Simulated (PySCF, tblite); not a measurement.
# C₂H₇P: changes of charge

What do calculations give for the changes of charge of C₂H₇P (`CPC`)?

Computed with tblite 0.8.0 and PySCF 2.14.0 and routines of our own; the level stands in each step. Atoms count from 0.

### 1 The starting structure

10 atoms, charge 0, multiplicity 1; geometry from: start built from the parent or by distance geometry.

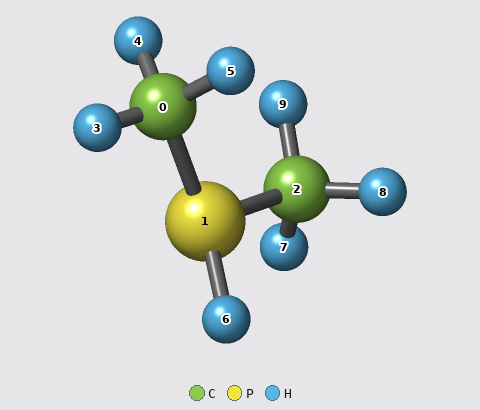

The starting geometry (carbon green, phosphorus yellow, hydrogen blue).

### 2 Optimising the geometry with GFN2-xTB

What the job is given:

```
{"job": {"kind": "relax", "xc": "GFN2-xTB", "basis": "xTB"}, "charge": 0, "multiplicity": 1}
C      1.490400     0.250500    -0.068900
P      0.115400    -0.596000     0.788100
C     -1.511100     0.125300     0.515200
H      2.444300    -0.101400     0.276100
H      1.377500     1.350100     0.135000
H      1.435600     0.159400    -1.185100
H      0.178400    -2.025100     0.805000
H     -2.132100    -0.059500     1.410800
H     -1.972700    -0.316500    -0.410300
H     -1.408000     1.222500     0.317800
```

Started as:

```console
OMP_NUM_THREADS=1 python redox_run.py task.json out
```

This one command runs all jobs of the session in turn.

The program printed:

```text
step      E/eV     max force
  0    -280.32020    4.396
  1    -280.72786    3.421
  2    -281.13597    2.093
  3    -281.26923    1.471
  4    -281.36979    0.872
  5    -281.41947    0.892
  6    -281.48379    0.968
  7    -281.54426    1.015
  8    -281.59490    0.513
  9    -281.62926    0.561
 10    -281.65680    0.439
 11    -281.66729    0.329
 12    -281.67520    0.203
 13    -281.68081    0.204
 14    -281.68506    0.149
 15    -281.68790    0.133
 16    -281.68945    0.108
 17    -281.69091    0.121
 18    -281.69372    0.174
 19    -281.69916    0.283
 20    -281.70711    0.348
 21    -281.71339    0.268
 22    -281.71711    0.123
 23    -281.71892    0.103
 24    -281.72015    0.124
 25    -281.72177    0.116
 26    -281.72282    0.074
 27    -281.72349    0.067
 28    -281.72420    0.093
 29    -281.72549    0.148
 30    -281.72728    0.166
 31    -281.72896    0.117
 32    -281.73007    0.083
 33    -281.73094    0.099
 34    -281.73219    0.113
 35    -281.73450    0.170
 36    -281.73768    0.180
 37    -281.74037    0.130
 38    -281.74193    0.094
 39    -281.74270    0.076
 40    -281.74346    0.090
 41    -281.74424    0.097
 42    -281.74531    0.093
 43    -281.74614    0.094
 44    -281.74674    0.057
 45    -281.74701    0.047
 46    -281.74727    0.033
 47    -281.74737    0.025
 48    -281.74744    0.023
 49    -281.74748    0.022
 50    -281.74752    0.022
 51    -281.74756    0.018
 52    -281.74761    0.025
 53    -281.74764    0.022
 54    -281.74767    0.015
 55    -281.74771    0.016
 56    -281.74775    0.016
 57    -281.74779    0.020
 58    -281.74783    0.022
 59    -281.74790    0.026
 60    -281.74803    0.031
 61    -281.74825    0.037
 62    -281.74852    0.045
 63    -281.74874    0.036
 64    -281.74882    0.017
 65    -281.74884    0.011
 66    -281.74886    0.011
 67    -281.74888    0.009
```

Step by step: (not every step is listed)

| step | energy from step 0 (eV) | largest force (eV/Å) |
| --- | --- | --- |
| 0 | 0.0000 | 4.3957 |
| 1 | -0.4077 | 3.4213 |
| 2 | -0.8158 | 2.0932 |
| 3 | -0.9490 | 1.4707 |
| 4 | -1.0496 | 0.8716 |
| 5 | -1.0993 | 0.8915 |
| 6 | -1.1636 | 0.9679 |
| 7 | -1.2241 | 1.0145 |
| 8 | -1.2747 | 0.5126 |
| 13 | -1.3606 | 0.2045 |
| 18 | -1.3735 | 0.1739 |
| 23 | -1.3987 | 0.1030 |
| 28 | -1.4040 | 0.0930 |
| 33 | -1.4107 | 0.0994 |
| 38 | -1.4217 | 0.0940 |
| 43 | -1.4259 | 0.0938 |
| 48 | -1.4272 | 0.0228 |
| 53 | -1.4274 | 0.0217 |
| 58 | -1.4276 | 0.0221 |
| 62 | -1.4283 | 0.0454 |
| 63 | -1.4285 | 0.0359 |
| 64 | -1.4286 | 0.0168 |
| 65 | -1.4286 | 0.0114 |
| 66 | -1.4287 | 0.0108 |
| 67 | -1.4287 | 0.0085 |

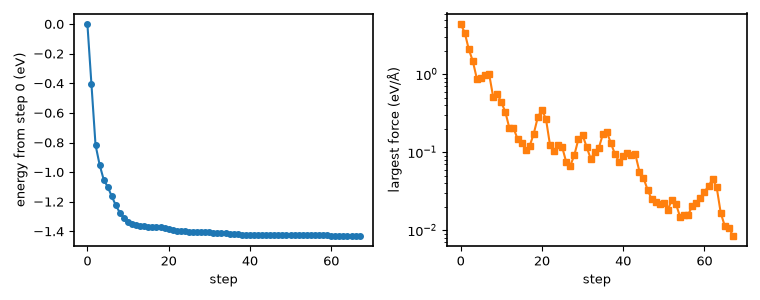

Energy and force, step by step.

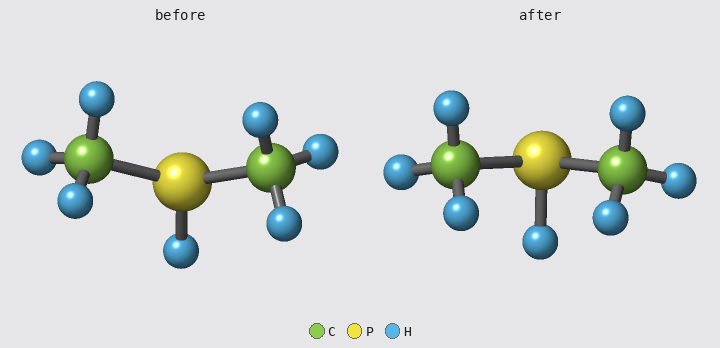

The geometry before (left) and after (right).

Close pairs (by a distance rule), those that changed most:

```
 bond  before (Å)  after (Å)  change (Å)
P1–C2       1.800      1.853      +0.053
C2–H8       1.125      1.089      -0.036
C0–H4       1.124      1.089      -0.035
C0–H5       1.121      1.089      -0.033
C2–H9       1.120      1.089      -0.030
P1–H6       1.431      1.403      -0.028
C0–P1       1.828      1.852      +0.024
C2–H7       1.105      1.088      -0.018
```

The end geometry stands in the next job.

### 3 Harmonic vibrations with GFN2-xTB

What the job is given:

```
{"job": {"kind": "ir", "xc": "GFN2-xTB", "basis": "xTB"}, "charge": 0, "multiplicity": 1}
C      1.360524     0.214309    -0.067607
P      0.220491    -0.422217     1.246305
C     -1.383479     0.135918     0.506008
H      2.351882    -0.203479     0.093211
H      1.426324     1.298261     0.016887
H      1.010243    -0.049422    -1.064013
H      0.150431    -1.726850     0.736061
H     -2.203917    -0.334058     1.044047
H     -1.446064    -0.118609    -0.550668
H     -1.468669     1.215456     0.623477
```

The program printed:

```text
mode    cm-1     km/mol
  1     170.2      0.01
  2     189.8      0.56
  3     274.9      0.07
  4     703.2     13.10
  5     728.3      3.06
  6     751.5     32.91
  7     755.3      0.36
  8     828.5      5.90
  9     942.0     34.86
 10     977.0     22.81
 11    1003.6     22.31
 12    1322.4      0.60
 13    1322.5      1.32
 14    1442.3      0.93
 15    1452.0      2.52
 16    1454.9      5.51
 17    1462.7      3.83
 18    2241.5    228.59
 19    2993.8      1.62
 20    2997.9     18.46
 21    3003.8      0.74
 22    3008.0     22.63
 23    3021.7     10.32
 24    3024.0     13.27
ZPE 215.757  H(298)-E 231.647  G(298)-E 144.329 kJ/mol  S 292.86 J/(mol K)
```

Which atoms move in the most intense modes:

| cm⁻¹ | km/mol | atoms |
| --- | --- | --- |
| 752 | 32.9 | P1 28 %, C0 26 %, C2 26 % |
| 942 | 34.9 | H7 18 %, H3 18 %, H8 13 %, H5 13 % |
| 977 | 22.8 | H6 47 % |
| 1004 | 22.3 | H6 39 % |
| 2242 | 228.6 | H6 97 % |
| 2998 | 18.5 | H5 55 %, H8 37 % |
| 3008 | 22.6 | H4 49 %, H9 44 % |
| 3024 | 13.3 | H3 74 %, H7 17 % |

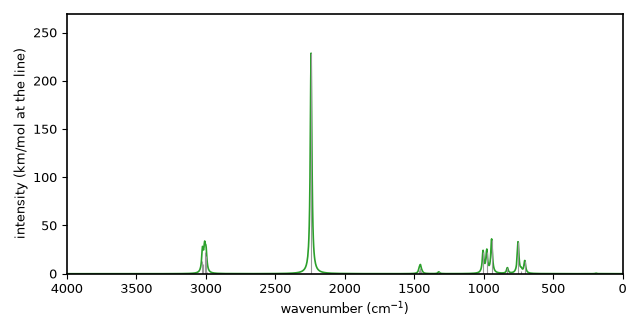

The infrared spectrum from these modes, unscaled. Lines are broadened to a width of 14 cm⁻¹ (Lorentzian).

### 4 Geometry optimisation at PBE0-D3(BJ)/def2-SVP

Settings changed since step 3:

```diff
@@ -1,2 +1,2 @@
-{"job": {"kind": "ir", "xc": "GFN2-xTB", "basis": "xTB"}, "charge": 0, "multiplicity": 1}
+{"job": {"xc": "PBE0", "basis": "def2-SVP", "d3": "d3bj", "grid": 1, "kind": "geom"}, "charge": 0, "multiplicity": 1}
 C      1.360524     0.214309    -0.067607
```

The program printed:

```text
step   0  E = -421.38146095  max force = 0.012386
step   1  E = -421.38272912  max force = 0.002757
step   2  E = -421.38276769  max force = 0.000223
step   3  E = -421.38276999  max force = 0.000110
optimisation converged
```

Run time: 11 s. Hardware: 1 thread of Arm Neoverse N1, shared host.

Step by step:

```
step  energy from step 0 (eV)  largest force component (eV/Å)
   0                   0.0000                          0.6369
   1                  -0.0345                          0.1418
   2                  -0.0356                          0.0115
   3                  -0.0356                          0.0057
```

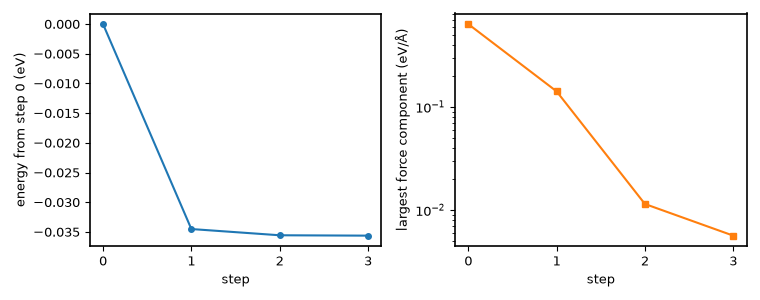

Energy and force, step by step.

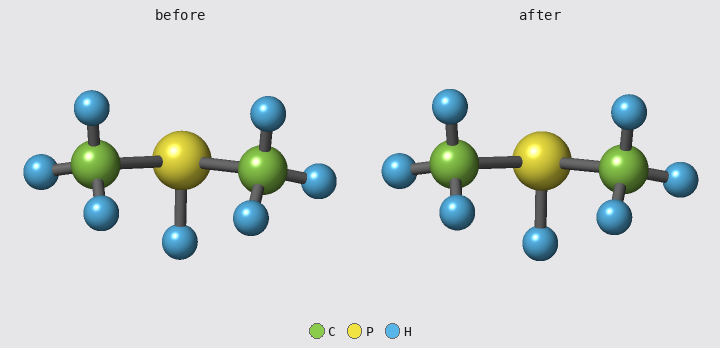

Before and after, at one scale.

Distances of close pairs at the start and the end, largest changes first:

```csv
bond,before (Å),after (Å),change (Å)
P1–H6,1.403,1.430,+0.028
C0–H3,1.088,1.100,+0.013
C2–H7,1.088,1.100,+0.012
C0–H5,1.089,1.101,+0.012
C2–H8,1.089,1.101,+0.012
C0–H4,1.089,1.101,+0.012
C2–H9,1.089,1.101,+0.012
C0–P1,1.852,1.854,+0.002
```

The end geometry stands in the next job.

```csv
at the end point,value
point group (found at 0.08 Å tolerance),Cs
"rotational constants (GHz, main isotopes)","15.978, 6.947, 5.366"
dipole moment (D),1.30
```

### 5 Harmonic vibrations (C2H7P): PBE0-D3(BJ)/def2-SVP

What the job is given:

```
{"job": {"xc": "PBE0", "basis": "def2-SVP", "d3": "d3bj", "grid": 2, "kind": "hessian"}, "charge": 0, "multiplicity": 1}
C      1.380237     0.206434    -0.068172
P      0.210781    -0.429103     1.222814
C     -1.401194     0.141158     0.505297
H      2.382321    -0.212209     0.108456
H      1.457722     1.300214     0.029686
H      1.068862    -0.034051    -1.096242
H      0.144752    -1.776814     0.748322
H     -2.231410    -0.321867     1.059388
H     -1.510809    -0.093882    -0.564483
H     -1.483746     1.230988     0.637072
```

The program printed:

```text
coarse grid: 8136 points
cycle   1  E = -421.3108477304  dE = -7.830e-02  |g| = 2.892e-01  |ddm| = 2.841e+00
cycle   2  E = -421.3058278214  dE =  5.020e-03  |g| = 3.242e-01  |ddm| = 6.608e-01
cycle   3  E = -421.3341504706  dE = -2.832e-02  |g| = 2.114e-02  |ddm| = 3.018e-01
cycle   4  E = -421.3342910794  dE = -1.406e-04  |g| = 6.548e-03  |ddm| = 4.906e-02
cycle   5  E = -421.3343059369  dE = -1.486e-05  |g| = 1.091e-03  |ddm| = 1.473e-02
cycle   6  E = -421.3343062645  dE = -3.276e-07  |g| = 2.346e-04  |ddm| = 1.997e-03
final grid: 71952 points
cycle   7  E = -421.3827562372  dE = -1.175e-05  |g| = 6.206e-03  |ddm| = 2.186e-02
cycle   8  E = -421.3827516582  dE =  4.579e-06  |g| = 7.444e-03  |ddm| = 1.180e-02
cycle   9  E = -421.3827664006  dE = -1.474e-05  |g| = 2.264e-04  |ddm| = 6.699e-03
cycle  10  E = -421.3827664184  dE = -1.786e-08  |g| = 4.743e-05  |ddm| = 4.072e-04
cycle  11  E = -421.3827664191  dE = -6.867e-10  |g| = 1.401e-05  |ddm| = 8.478e-05
cycle  12  E = -421.3827664192  dE = -5.912e-11  |g| = 2.521e-06  |ddm| = 2.505e-05
converged SCF energy = -421.3827664192

mode    cm-1
  1     187.8
  2     197.4
  3     261.0
  4     672.5
  5     707.6
  6     725.1
  7     734.4
  8     822.1
  9     960.0
 10    1008.7
 11    1024.3
 12    1291.0
 13    1308.0
 14    1433.8
 15    1439.3
 16    1447.7
 17    1448.3
 18    2382.7
 19    3053.6
 20    3055.9
 21    3161.2
 22    3163.4
 23    3168.2
 24    3169.1
ZPE 220.251  H(298)-E 236.165  G(298)-E 148.884 kJ/mol  S 292.74 J/(mol K)
```

It took 1.7 min on 1 thread of Arm Neoverse N1, shared host; peak memory 1.3 GiB.

Zero-point energy 220.25 kJ/mol (xTB gave 215.76).

### 6 Single point (C2H7P): wB97X-D3(BJ)/ma-def2-TZVP

Geometry: PBE0-D3(BJ)/def2-SVP.

Settings changed since step 5:

```diff
@@ -1,2 +1,2 @@
-{"job": {"xc": "PBE0", "basis": "def2-SVP", "d3": "d3bj", "grid": 2, "kind": "hessian"}, "charge": 0, "multiplicity": 1}
+{"job": {"kind": "sp", "xc": "wB97X", "basis": "ma-def2-TZVP", "d3": "d3bj", "grid": 2}, "charge": 0, "multiplicity": 1}
 C      1.380237     0.206434    -0.068172
```

The program printed:

```text
coarse grid: 8136 points
cycle   1  E = -421.8842262051  dE = -1.749e-02  |g| = 1.874e-01  |ddm| = 1.981e+00
cycle   2  E = -421.8941454483  dE = -9.919e-03  |g| = 6.925e-02  |ddm| = 1.956e-01
cycle   3  E = -421.8952831670  dE = -1.138e-03  |g| = 2.781e-02  |ddm| = 6.196e-02
cycle   4  E = -421.8955119754  dE = -2.288e-04  |g| = 5.853e-03  |ddm| = 3.076e-02
cycle   5  E = -421.8955282441  dE = -1.627e-05  |g| = 1.325e-03  |ddm| = 9.280e-03
cycle   6  E = -421.8955293913  dE = -1.147e-06  |g| = 3.547e-04  |ddm| = 3.857e-03
final grid: 71952 points
cycle   7  E = -421.8898148980  dE = -2.414e-05  |g| = 2.345e-03  |ddm| = 2.229e-02
cycle   8  E = -421.8898157088  dE = -8.108e-07  |g| = 1.652e-03  |ddm| = 2.824e-03
cycle   9  E = -421.8898163151  dE = -6.062e-07  |g| = 1.539e-04  |ddm| = 1.058e-03
cycle  10  E = -421.8898163277  dE = -1.263e-08  |g| = 4.534e-05  |ddm| = 3.376e-04
cycle  11  E = -421.8898163288  dE = -1.107e-09  |g| = 1.620e-05  |ddm| = 9.514e-05
converged SCF energy = -421.8898163288
```

It took 7 s on 1 thread of Arm Neoverse N1, shared host; peak memory 0.57 GiB.

### 7 Single point (C2H7P+ (doublet)): wB97X-D3(BJ)/ma-def2-TZVP

Geometry: PBE0-D3(BJ)/def2-SVP, that of another charge or spin state.

Settings changed since step 6:

```diff
@@ -1,2 +1,2 @@
-{"job": {"kind": "sp", "xc": "wB97X", "basis": "ma-def2-TZVP", "d3": "d3bj", "grid": 2}, "charge": 0, "multiplicity": 1}
+{"job": {"kind": "sp", "xc": "wB97X", "basis": "ma-def2-TZVP", "d3": "d3bj", "grid": 2}, "charge": 1, "multiplicity": 2}
 C      1.380237     0.206434    -0.068172
```

The program printed:

```text
final grid: 71952 points
cycle   1  E = -421.5472731277  dE = -3.452e-02  |g| = 1.318e-01  |ddm| = 4.063e-01
cycle   2  E = -421.5534918509  dE = -6.219e-03  |g| = 7.710e-02  |ddm| = 1.937e-01
cycle   3  E = -421.5558320393  dE = -2.340e-03  |g| = 6.122e-03  |ddm| = 5.882e-02
cycle   4  E = -421.5558917492  dE = -5.971e-05  |g| = 3.020e-03  |ddm| = 1.164e-02
cycle   5  E = -421.5559091729  dE = -1.742e-05  |g| = 1.343e-03  |ddm| = 6.178e-03
cycle   6  E = -421.5559128371  dE = -3.664e-06  |g| = 5.138e-04  |ddm| = 2.303e-03
cycle   7  E = -421.5559138747  dE = -1.038e-06  |g| = 1.867e-04  |ddm| = 1.545e-03
cycle   8  E = -421.5559140421  dE = -1.674e-07  |g| = 8.996e-05  |ddm| = 6.035e-04
cycle   9  E = -421.5559140872  dE = -4.509e-08  |g| = 3.795e-05  |ddm| = 3.439e-04
cycle  10  E = -421.5559140951  dE = -7.900e-09  |g| = 1.420e-05  |ddm| = 1.558e-04
converged SCF energy = -421.5559140951
```

It took 14 s on 1 thread of Arm Neoverse N1, shared host; peak memory 0.6 GiB.

### 8 Optimising the geometry with GFN2-xTB

This step treats C2H7P+ (doublet), labelled `C[PH+]C` (the label fixes atoms and charge, not where charge and spin sit).

What the job is given:

```
{"job": {"kind": "relax", "xc": "GFN2-xTB", "basis": "xTB"}, "charge": 1, "multiplicity": 2}
C      1.396500     0.200300    -0.073500
P      0.200100    -0.420400     1.199800
C     -1.383700     0.133500     0.508500
H      2.379800    -0.197600     0.087900
H      1.454500     1.296400     0.041000
H      1.057900    -0.035800    -1.105000
H      0.145200    -1.771000     0.737300
H     -2.220000    -0.312900     1.064400
H     -1.501800    -0.100700    -0.565700
H     -1.493100     1.228300     0.642400
```

The program printed:

```text
step      E/eV     max force
  0    -268.34458    2.934
  1    -268.50220    1.942
  2    -268.62657    0.872
  3    -268.65426    0.710
  4    -268.68008    0.352
  5    -268.69124    0.320
  6    -268.70093    0.255
  7    -268.70676    0.221
  8    -268.71510    0.284
  9    -268.72272    0.339
 10    -268.72862    0.250
 11    -268.73217    0.148
 12    -268.73517    0.157
 13    -268.73876    0.173
 14    -268.74113    0.122
 15    -268.74191    0.049
 16    -268.74218    0.042
 17    -268.74245    0.052
 18    -268.74282    0.075
 19    -268.74315    0.059
 20    -268.74336    0.039
 21    -268.74353    0.047
 22    -268.74380    0.052
 23    -268.74422    0.076
 24    -268.74468    0.067
 25    -268.74500    0.043
 26    -268.74521    0.047
 27    -268.74544    0.051
 28    -268.74574    0.063
 29    -268.74598    0.045
 30    -268.74608    0.013
 31    -268.74610    0.011
 32    -268.74612    0.011
 33    -268.74614    0.021
 34    -268.74620    0.030
 35    -268.74631    0.037
 36    -268.74648    0.045
 37    -268.74667    0.042
 38    -268.74683    0.032
 39    -268.74698    0.036
 40    -268.74714    0.039
 41    -268.74728    0.024
 42    -268.74735    0.019
 43    -268.74739    0.014
 44    -268.74741    0.016
 45    -268.74744    0.014
 46    -268.74747    0.010
 47    -268.74748    0.007
```

The steps of the relaxation: (not every step is listed)

```csv
step,energy from step 0 (eV),largest force (eV/Å)
0,0.0000,2.9338
1,-0.1576,1.9424
2,-0.2820,0.8722
3,-0.3097,0.7096
4,-0.3355,0.3515
5,-0.3467,0.3204
6,-0.3564,0.2552
7,-0.3622,0.2209
8,-0.3705,0.2842
11,-0.3876,0.1475
14,-0.3965,0.1217
17,-0.3979,0.0516
20,-0.3988,0.0390
23,-0.3996,0.0760
26,-0.4006,0.0468
29,-0.4014,0.0454
32,-0.4015,0.0114
35,-0.4017,0.0368
38,-0.4022,0.0324
41,-0.4027,0.0243
42,-0.4028,0.0188
43,-0.4028,0.0137
44,-0.4028,0.0164
45,-0.4029,0.0137
46,-0.4029,0.0104
47,-0.4029,0.0073
```

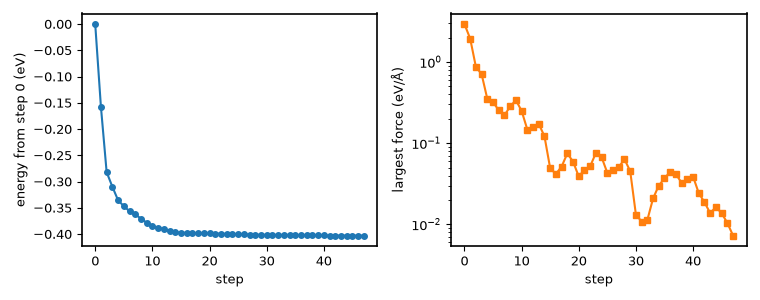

Energy and largest force along the relaxation.

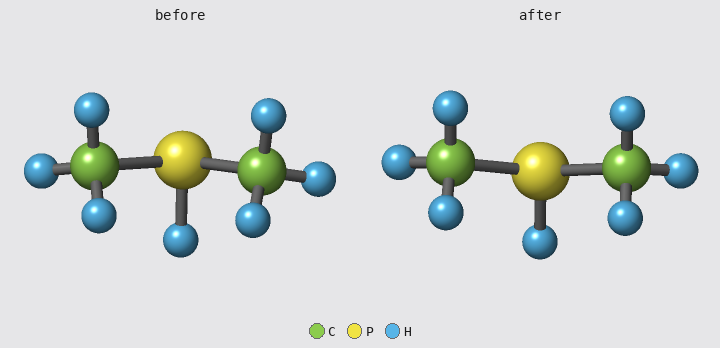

Before and after, at one scale.

Close pairs (by a distance rule), those that changed most:

```csv
bond,before (Å),after (Å),change (Å)
C0–P1,1.854,1.810,-0.044
P1–H6,1.429,1.397,-0.031
C0–H5,1.111,1.094,-0.017
C2–H9,1.108,1.091,-0.017
C0–H3,1.073,1.090,+0.017
C0–H4,1.104,1.091,-0.013
C2–H8,1.106,1.094,-0.012
C2–H7,1.099,1.090,-0.009
```

The final coordinates are the input of the step that follows.

### 9 Infrared spectrum with GFN2-xTB

What the job is given:

```
{"job": {"kind": "ir", "xc": "GFN2-xTB", "basis": "xTB"}, "charge": 1, "multiplicity": 2}
C      1.454723     0.231576    -0.085789
P      0.160563    -0.504418     0.944056
C     -1.471762     0.158174     0.526285
H      2.437700    -0.144328     0.196955
H      1.456921     1.318484     0.008908
H      1.270893    -0.028837    -1.131932
H      0.165955    -1.893102     0.788051
H     -2.241668    -0.258225     1.175275
H     -1.711267    -0.103875    -0.508000
H     -1.486777     1.244726     0.623273
```

The program printed:

```text
mode    cm-1     km/mol
  1     109.3      0.06
  2     145.7      0.12
  3     215.7      0.35
  4     528.4     21.63
  5     660.1      0.06
  6     724.7      8.12
  7     793.3     18.94
  8     809.5     18.16
  9     923.3     79.18
 10     925.5     26.37
 11     938.4     56.48
 12    1304.0     12.50
 13    1309.7     42.70
 14    1351.8      6.63
 15    1362.8     20.99
 16    1383.9      7.78
 17    1394.8     46.36
 18    2269.2     21.97
 19    2955.3     15.21
 20    2958.9     29.15
 21    3003.5      6.50
 22    3006.5     16.90
 23    3020.3     34.42
 24    3021.6      3.82
ZPE 210.041  H(298)-E 227.039  G(298)-E 135.600 kJ/mol  S 306.69 J/(mol K)
```

Which atoms move in the most intense modes:

| cm⁻¹ | km/mol | atoms |
| --- | --- | --- |
| 923 | 79.2 | H6 22 %, P1 13 %, H9 12 %, H7 10 % |
| 926 | 26.4 | H5 21 %, H8 17 %, H4 14 % |
| 938 | 56.5 | H3 19 %, H7 17 %, H4 13 %, H9 12 % |
| 1310 | 42.7 | H7 16 %, H8 15 %, H3 15 %, H5 14 % |
| 1395 | 46.4 | H7 23 %, H3 22 %, H9 21 %, H4 21 % |
| 2269 | 22.0 | H6 97 % |
| 2959 | 29.1 | H8 61 %, H5 32 % |
| 3020 | 34.4 | H3 72 %, H7 20 % |

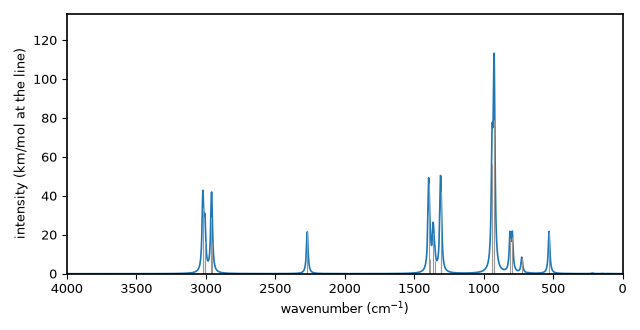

The infrared spectrum from these modes, unscaled. Lines are broadened to a width of 14 cm⁻¹ (Lorentzian).

(Part 1 of 2 ends here.)
